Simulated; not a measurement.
# O on the Ta(110) surface

O atoms on one face of a Ta(110) slab of four planes, one for every four atoms of the outermost plane. The atoms were relaxed with PBE. Deeper planes are drawn paler.

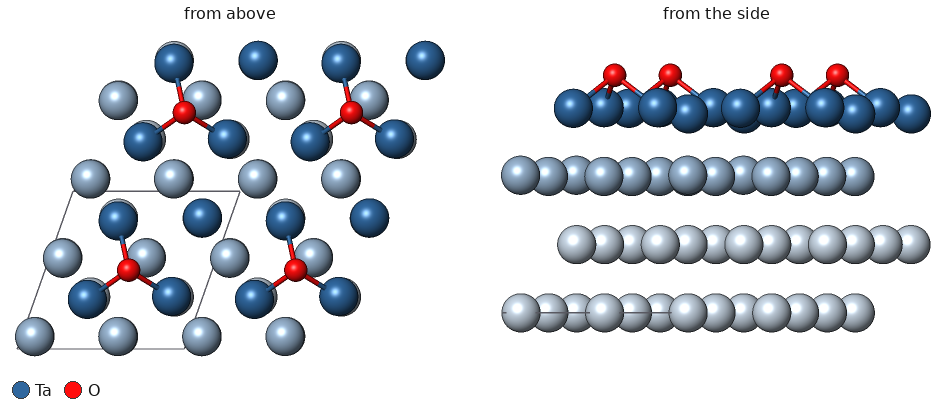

Each O sits in a hollow between three atoms, 1.17 Å above the outermost plane of Ta, with O–Ta distances of 2.06–2.07 Å. Whether another site would be lower in energy isn't told by this run.

Run time: 6.2 min on 4 threads of AMD EPYC 7R43 (Zen 3), shared host (relaxation of atoms and DOS, PBE, Ta16O, 17 atoms, k-mesh 6×6×1, cutoff 420 eV).
